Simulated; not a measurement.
# Sn on Al(111), ontop start, 2x2 cell: work function, bands and core levels, part 4 of 5

Wanted: core-level shifts and unfolded surface bands for Sn on Al(111), ontop start, 2x2 cell.

DFT, PBE, plane-wave PAW, default files, scalar-relativistic (the session's first sound run).

So far, work function, upper face (eV): step 2 (the clean face) 4.02; step 3 (relaxation) 4.25.

## 4. Layer-resolved bands, DOS and potential (continued)

The intensity has structure finer than the step of the table below, so its rows give means over 2.5 eV, whole bins alone (the curve runs from -23.1 to 1.43 eV). Peaks (eV: height): Al K-beta -2.38: 100.0; Al K-beta, E along x -2.77: 97.8; Al K-beta, E along y -2.77: 97.9; Al K-beta, E along z -1.48: 110; Al L2,3 -4.58: 91.3, -0.47: 99.9.

Shapes are the site's partial DOS without matrix elements, which overweights lines from ligand s bands. The intensity by emission energy less the core level's binding energy, zero at the Fermi level; means over each step; values in % of the unpolarised maximum:

```
emission energy less the core level's binding energy (eV)  Al K-beta  Al K-beta, E along x  Al K-beta, E along y  Al K-beta, E along z  Al L2,3
                                                    -20.0      0.394                 0.397                 0.397                 0.386    0.225
                                                    -17.5      0.532                 0.551                 0.550                 0.494    0.306
                                                    -15.0      0.925                 0.961                 0.960                 0.851    0.601
                                                    -12.5       2.47                  2.56                  2.56                  2.27     2.60
                                                    -10.0       19.2                  20.2                  20.2                  17.1     35.5
                                                     -7.5       48.8                  50.3                  50.3                  45.9     59.1
                                                     -5.0       67.8                  74.3                  74.3                  54.7     80.6
                                                     -2.5       92.9                  91.9                  91.9                  94.7     79.8
                                                      0.0       50.4                  44.7                  44.7                  58.3     49.7
```

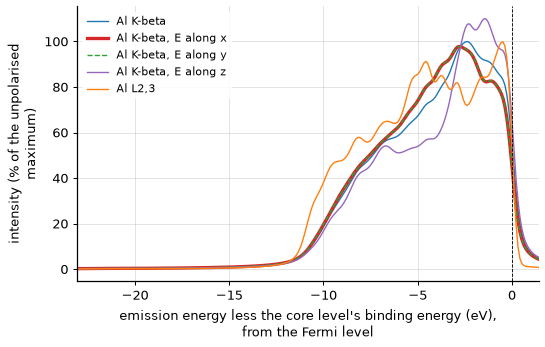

Intensity against emission energy less the core level's binding energy.

Sums over each group's atoms; left-over states aren't shared out by site. Site centres, by row:

```csv
group,element,shell,occupied states,centre of occupied part (eV),centre up to the window's top (eV)
adsorbate,Sn,5s,1.682,-5.822,-5.553
adsorbate,Sn,5p,2.203,-1.827,-0.00967
adsorbate,Sn,4d,9.992,-21.08,-21.08
layer 1,Al,3s,3.884,-4.766,-2.718
layer 1,Al,3p,7.972,-3.981,-2.011
layer 2,Al,3s,3.67,-4.866,-2.718
layer 2,Al,3p,8.164,-4.346,-2.386
layer 3,Al,3s,3.69,-4.852,-2.663
layer 3,Al,3p,8.141,-4.352,-2.388
other layers,Al,3s,4.11,-4.453,-2.693
other layers,Al,3p,7.669,-3.642,-1.483
```

The spectra weight each projected shell by its atomic cross section (Dirac–Hartree–Slater) and angular factor, for linear light with the analyser at 30° from the polarisation. Broadening, on top of any smearing of the DOS itself: a Gaussian of 0.15 eV and a Lorentzian of 0.2 eV plus 0.05 times the binding energy (full widths), Fermi edge at 300 K. Each atom is damped by exp[−depth/(λ cos θ)], θ = 75° from the normal, λ from the universal curve. Curves are cut 10 eV under the photon energy, above any shell that the free atom's threshold puts out of reach, or at the lower edge of the window: 11.2 eV at 21.2 eV, 23.1 eV at 150 eV, 23.1 eV at 400 eV, 23.1 eV at 1486.7 eV and 23.1 eV at 8047.8 eV. Dipole terms alone, which is rough above 3 keV; no background, satellites or final-state effects.

Share of each shell in the spectrum's area (%), by photon energy:

```
shell  21.2 eV  150 eV  400 eV  1486.7 eV  8047.8 eV
Sn 5s      0.1    15.9     2.1        3.1       19.2
Sn 5p     70.7     4.8     1.3        2.3        7.0
Sn 4d      0.0    38.5    90.5       87.4       52.8
Al 3s     21.5    18.4     3.7        6.2       20.4
Al 3p      7.7    22.3     2.4        1.0        0.5
```

Cross sections used, in Mb an electron:

```csv
shell,21.2 eV,150 eV,400 eV,1486.7 eV,8047.8 eV
Sn 5s,0.0091,0.020,0.0053,6.1e-4,2.4e-5
Sn 5p,0.64,0.0077,0.0029,3.7e-4,7.9e-6
Sn 4d,-,0.036,0.054,0.0037,1.7e-5
Al 3s,0.15,0.028,0.0054,3.5e-4,4.3e-6
Al 3p,0.070,0.018,0.0019,4.0e-5,1.0e-7
```

Regions along c: top from 14.1 to 20.7 Å, middle from 10.4 to 14.1 Å, bottom from 3.5 to 10.4 Å.

States with weight above 0.08 nearest the zero at K of the zone, within the window kept, -7.9 to 3.6 eV (levels that the program groups as degenerate share a row):

```csv
E (eV),"weight, total","weight, top","weight, middle","weight, bottom"
-1.88,0.14,0.01,0.04,0.08
-1.80,0.23,0.02,0.11,0.10
-0.87,0.89,0.39,0.34,0.17
-0.66,0.98,0.09,0.27,0.63
-0.16,0.60,0.35,0.14,0.11
0.35,0.17,0.07,0.07,0.03
0.62,0.58,0.06,0.21,0.31
0.99,0.11,0.04,0.04,0.03
1.56,0.60,0.21,0.09,0.30
1.80,0.49,0.12,0.15,0.22
```

States with weight above 0.08 nearest the zero at Γ of the zone, within the window kept, -7.9 to 3.6 eV (levels that the program groups as degenerate share a row):

| E (eV) | weight, total | weight, top | weight, middle | weight, bottom |
| --- | --- | --- | --- | --- |
| -5.34 | 0.72 | 0.17 | 0.19 | 0.36 |
| -4.83 | 0.09 | 0.03 | 0.02 | 0.03 |
| -3.83 | 0.11 | 0.05 | 0.03 | 0.03 |
| -3.02 | 0.78 | 0.20 | 0.25 | 0.33 |
| -2.60 | 0.12 | 0.08 | 0.02 | 0.03 |
| -0.49 | 0.28 | 0.17 | 0.04 | 0.07 |
| -0.27 | 0.76 | 0.15 | 0.22 | 0.39 |
| 1.59 | 0.17 | 0.11 | 0.02 | 0.04 |
| 2.33 | 0.84 | 0.18 | 0.19 | 0.45 |
| 3.60 | 0.77 | 0.36 | 0.02 | 0.11 |

States with weight above 0.08 nearest the zero at M of the zone, within the window kept, -7.9 to 3.6 eV (levels that the program groups as degenerate share a row):

```csv
E (eV),"weight, total","weight, top","weight, middle","weight, bottom"
-2.01,0.33,0.08,0.11,0.13
-0.67,0.62,0.20,0.15,0.28
-0.49,0.24,0.09,0.07,0.09
-0.27,0.08,0.04,0.02,0.03
-0.07,0.33,0.07,0.08,0.18
0.03,0.12,0.03,0.04,0.05
0.03,0.55,0.14,0.17,0.24
1.14,0.50,0.14,0.14,0.22
1.15,0.16,0.06,0.04,0.06
1.59,0.28,0.04,0.10,0.13
```

The largest force component on a free atom is 0.058 eV/Å, a little over the usual target of 0.03 eV/Å. At the Fermi level the DOS is 9.66 states/eV a cell, and on the broadened curves Al 3p holds 58 % of the total there.

## 5. With spin–orbit coupling

This step: DFT, PBE, plane-wave PAW, default files, with spin-orbit coupling.

Spin–orbit coupling splits and shifts levels of heavy atoms, so the bands are solved again with spinors.

Input file input.yaml:

```yaml
crystal:
  lattice:
    - [5.713422792, 0.0, 0.0]
    - [2.856711396, 4.9479692804, 0.0]
    - [0.0, 0.0, 24.5474852626]
  atoms:
    - { symbol: Sn, position: [0.3317555093, -0.1663797934, 0.6792270162] }
    - { symbol: Al, position: [-0.0130810296, 0.0062718658, 0.5899530751] }
    - { symbol: Al, position: [0.5067879352, 0.0059872195, 0.5901691063] }
    - { symbol: Al, position: [-0.0002648367, 0.5002561831, 0.588336274] }
    - { symbol: Al, position: [0.507177353, 0.4853885325, 0.5897254984] }
    - { symbol: Al, position: [0.8347812416, 0.3336831604, 0.4942927689] }
    - { symbol: Al, position: [0.331808664, 0.3336220459, 0.494373147] }
    - { symbol: Al, position: [0.8343347312, 0.8313722796, 0.4943510658] }
    - { symbol: Al, position: [0.3333584264, 0.833420543, 0.4954191091] }
    - { symbol: Al, position: [0.166666667, 0.166666667, 0.400549995] }
    - { symbol: Al, position: [0.666666667, 0.166666667, 0.400549995] }
    - { symbol: Al, position: [0.166666667, 0.666666667, 0.400549995] }
    - { symbol: Al, position: [0.666666667, 0.666666667, 0.400549995] }
    - { symbol: Al, position: [0.0, 0.0, 0.305530278] }
    - { symbol: Al, position: [0.5, 0.0, 0.305530278] }
    - { symbol: Al, position: [0.0, 0.5, 0.305530278] }
    - { symbol: Al, position: [0.5, 0.5, 0.305530278] }
kpoints:
  mp_grid: { grid: [12, 12, 1] }
  band_path:
    path:
      - [0.6666666666667, 0.3333333333333, 0.0]
      - [0.0, 0.0, 0.0]
      - [0.5, 0.0, 0.0]
      - [0.6666666666667, 0.3333333333333, 0.0]
    npoints: 20
scf:
  occupations: { method: fermi_dirac, width: 0.05 }
  n_extra_bands: 38
hamiltonian:
  xc: pbe
  pseudopotentials: { kind: paw_fr }
output:
  forces: true
  write_potential: true
  volumetric_format: []
  fatbands: true
efield:
  axis: 3
  dipole_correction: true
magnetization:
  noncollinear: true
  spin_orbit: true
```

On the command line:

```console
dft run input.yaml --threads 4 --pin off --max-ram 12288MiB --backend cpu --events-out ev --progress --plain --runs-dir out
```

Numbers of over 12 decimals in the logs are rounded to 6 here.

Output:

```text
[...]
non-collinear run that drives no moment, with spin-orbit: no starting moment large enough to seed its density (crystal.atoms[].spin), no starting occupations that ask for one, no magnetisation constraint and no magnetic field, so the semilocal B_xc is pinned to zero
Crystal: 17 atoms, lattice volume = 693.953 Å³
Basis set: ecut = 420 eV, 13595 PW (Γ), exchange–correlation on 80×80×360 points (8 copies of the dense FFT grid, shifted against one another)
Bands: 100, of which v1, the nominal top of the filled ones, is band 62 counted from 1 (61 counted from 0)
Symmetry: 1 space group operations + 1 with time reversal
[...]
k-points: 74 of 144 (time reversal used)
Projection manifold: j_resolved (fully-relativistic pseudo-atomic orbitals)
[...]
SCF iter   1: F=—  HF=-14626.208432 eV  |F-HF|=—  |Δ(HF+E_count)|=         —  Δρ=1.88e-2  dr2=3.12e1  dr2_m=0.00e0 (ungated)  ethr=3.10e-3  |M|=0.00e0 ∫|m|=0.00e0 μB  |m|>n=0.0e0 m-floor=0.0e0 τ_xc=0.0e0  β_m=1.00  p=-0.000 e·Å  D=-5.84e-9 V/Å  ΔV_dip=0.00 eV  dr2_dipole=1.83e0  V_vac-E_F(+/−)=6.47/6.47 eV  ⟨swp⟩=8.3  Hψ=48653  notcnv=0  defer=731
[...]
spin=Noncollinear: LDOS preconditioning applied to the charge; magnetization (m_x, m_y, m_z) channels mix plain (no charge-response kernel on spin).
SCF iter   2: F=—  HF=-14623.341550 eV  |F-HF|=—  |Δ(HF+E_count)|=    2.87e0  Δρ=7.45e-3  dr2=9.54e-1  dr2_m=0.00e0 (ungated)  ethr=3.10e-3  |M|=0.00e0 ∫|m|=0.00e0 μB  |m|>n=0.0e0 m-floor=0.0e0 τ_xc=0.0e0  β_m=0.94  p=0.009 e·Å  D=2.41e-3 V/Å  ΔV_dip=-0.06 eV  dr2_dipole=1.09e-1  V_vac-E_F(+/−)=4.26/4.32 eV  ⟨swp⟩=4.4  Hψ=17626  notcnv=0  defer=1526
[...]
SCF iter  11: F=-14623.330835 eV  HF=-14623.330835 eV  |F-HF|=1.09e-10  |Δ(HF+E_count)|=   7.61e-9  Δρ=1.77e-7  dr2=3.72e-10  dr2_m=0.00e0 (ungated)  ethr=8.84e-12  |M|=0.00e0 ∫|m|=0.00e0 μB  |m|>n=0.0e0 m-floor=0.0e0 τ_xc=0.0e0  p=-0.021 e·Å  D=-5.58e-3 V/Å  ΔV_dip=0.14 eV  dr2_dipole=4.83e-11  V_vac-E_F(+/−)=4.25/4.11 eV  ⟨swp⟩=8.0  Hψ=42094  notcnv=0
SCF 1 converged in 11 iterations: F = -14623.330835 eV  dr2 = 3.72e-10
[...]
SCF converged after 11 iterations
an eigenvalue changed by more than its tolerance at an iteration that met the thresholds in force, so the SCF went on 2 times: the last check was not made
the last check of whether an eigenvalue changes by more than its tolerance under the output density was not made (no_room)
Magnetization: |M| = 0.0000 μB,  M = (+0.0000, +0.0000, +0.0000) μB
Absolute magnetization: 0.0000 μB (∫|m|)
  site 0: m = (+0.0000, +0.0000, +0.0000) μB, |m| = 0.0000 μB  (R = 1.15 Å)
  site 1: m = (+0.0000, +0.0000, +0.0000) μB, |m| = 0.0000 μB  (R = 1.13 Å)
  site 2: m = (+0.0000, +0.0000, +0.0000) μB, |m| = 0.0000 μB  (R = 1.13 Å)
  site 3: m = (+0.0000, +0.0000, +0.0000) μB, |m| = 0.0000 μB  (R = 1.17 Å)
  site 4: m = (+0.0000, +0.0000, +0.0000) μB, |m| = 0.0000 μB  (R = 1.13 Å)
  site 5: m = (+0.0000, +0.0000, +0.0000) μB, |m| = 0.0000 μB  (R = 1.17 Å)
  site 6: m = (+0.0000, +0.0000, +0.0000) μB, |m| = 0.0000 μB  (R = 1.17 Å)
  site 7: m = (+0.0000, +0.0000, +0.0000) μB, |m| = 0.0000 μB  (R = 1.17 Å)
  site 8: m = (+0.0000, +0.0000, +0.0000) μB, |m| = 0.0000 μB  (R = 1.18 Å)
  site 9: m = (+0.0000, +0.0000, +0.0000) μB, |m| = 0.0000 μB  (R = 1.17 Å)
  site 10: m = (+0.0000, +0.0000, +0.0000) μB, |m| = 0.0000 μB  (R = 1.17 Å)
  site 11: m = (+0.0000, +0.0000, +0.0000) μB, |m| = 0.0000 μB  (R = 1.17 Å)
  site 12: m = (+0.0000, +0.0000, +0.0000) μB, |m| = 0.0000 μB  (R = 1.17 Å)
  site 13: m = (+0.0000, +0.0000, +0.0000) μB, |m| = 0.0000 μB  (R = 1.18 Å)
  site 14: m = (+0.0000, +0.0000, +0.0000) μB, |m| = 0.0000 μB  (R = 1.18 Å)
  site 15: m = (+0.0000, +0.0000, +0.0000) μB, |m| = 0.0000 μB  (R = 1.18 Å)
  site 16: m = (+0.0000, +0.0000, +0.0000) μB, |m| = 0.0000 μB  (R = 1.18 Å)
Free energy (F): -14623.330835 eV
[...]
Internal energy: -14623.251797 eV  (E = F + TS)
E sigma→0 (E₀):  -14623.291316 eV
Entropy (-TS):   -0.079038 eV (-4.649 meV/atom)
Fermi energy:    1.045850 eV
Dipole field:    D = -0.005585 V/Å  (p = -0.021420 e·Å, saw-weighted, corrected)
Work function:   Φ+ = 4.2503 eV   Φ− = 4.1132 eV
[...]
--- Forces (eV/Å), atoms counted from 1 ---
  atom   1  Sn     0.00509385    -0.02281393     0.06014332
  atom   2  Al    -0.03789166     0.02133022     0.00249715
  atom   3  Al     0.03165644     0.01976686     0.00109456
  atom   4  Al     0.00247473    -0.01183646     0.04585610
  atom   5  Al     0.00165963    -0.00445429     0.04054536
  atom   6  Al    -0.00525191     0.00842981     0.03649310
  atom   7  Al     0.00079356     0.00650563     0.03308014
  atom   8  Al    -0.00233924    -0.00106310     0.03574861
  atom   9  Al     0.00234646    -0.01138976     0.03987871
  atom  10  Al     0.00109575    -0.00615251    -0.01026188
  atom  11  Al     0.00004497    -0.00105184     0.03441453
  atom  12  Al     0.00434170     0.00068689    -0.00233996
  atom  13  Al    -0.00458341     0.00191648    -0.00569705
  atom  14  Al     0.01390648    -0.00733553    -0.05512105
  atom  15  Al    -0.01362613    -0.00824813    -0.05465853
  atom  16  Al    -0.00072377    -0.00006538    -0.14674437
  atom  17  Al     0.00100269     0.01577528    -0.05492841
  max |Σ_I F_I| component: 3.17e-7 eV/Å
--- Band table (eV; the first three rows and the last of 74) ---
  k-point 0: bands = [... 58 lower, 0.3258, 0.3258, 0.4108, 0.4108, 0.5651, 0.5651, 0.7747, 0.7747, ... 34 higher]
  k-point 1: bands = [... 58 lower, -0.0223, 0.0090, 0.2403, 0.2439, 0.4150, 0.4182, 0.7244, 0.7498, ... 34 higher]
  k-point 2: bands = [... 58 lower, 0.1226, 0.1335, 0.1694, 0.1698, 0.5823, 0.6266, 0.8806, 0.8824, ... 34 higher]
  k-point 73: bands = [... 58 lower, 0.9039, 0.9039, 1.3207, 1.3207, 1.4677, 1.4677, 1.5747, 1.5747, ... 34 higher]
```

It took 35 min on 4 threads of Arm Neoverse V1, shared host; peak memory 9.5 GiB.

This step gave:

```
free energy               : -14623.3308 eV
energy at zero smearing   : -14623.2913 eV
smearing term TS          : 0.07904 eV
work function, upper face : 4.250 eV
work function, lower face : 4.113 eV
```

The electronic bands at the labelled points (eV, zero at the Fermi level; # counts the bands kept):

```csv
point,#25,#26,#27,#28,#29,#30,#31,#32
K,-0.67,-0.66,-0.21,-0.12,0.29,0.39,0.60,0.63
Γ,-2.01,-2.01,-0.72,-0.72,-0.64,-0.64,-0.48,-0.48
M,-0.23,-0.23,-0.14,-0.14,0.27,0.27,0.42,0.42
K,-0.67,-0.66,-0.21,-0.12,0.29,0.39,0.60,0.63
```

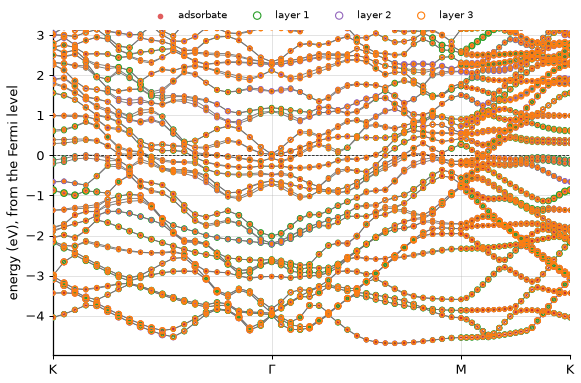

Electronic bands along the path; dots are coloured as in the legend, and their area grows with the weight.

The two runs compared:

| quantity | this run | base run | difference |
| --- | --- | --- | --- |
| work function, upper face (eV) | 4.2503 | 4.2461 | 0.00420 |
| work function, lower face (eV) | 4.1132 | 4.1175 | -0.00430 |

Of the bands kept, 10 cross the Fermi level on this path (spinor bands, one electron each).

[end of part 4 of 5]

[Logs are printed without paths, hosts, clocks, repeated set-up lines and the standing remarks that a program may print on its own settings, such as how far it seeks lower states.]

[Hosts, paths, dates, database ids (printed as entryN), source tags and the programs' standing remarks are cut or masked in the printed files.]

[Maps of the electrostatic potential energy from the program leave out the sawtooth potential of an applied field or a dipole correction, so their vacuum need not be flat; work functions include it.]
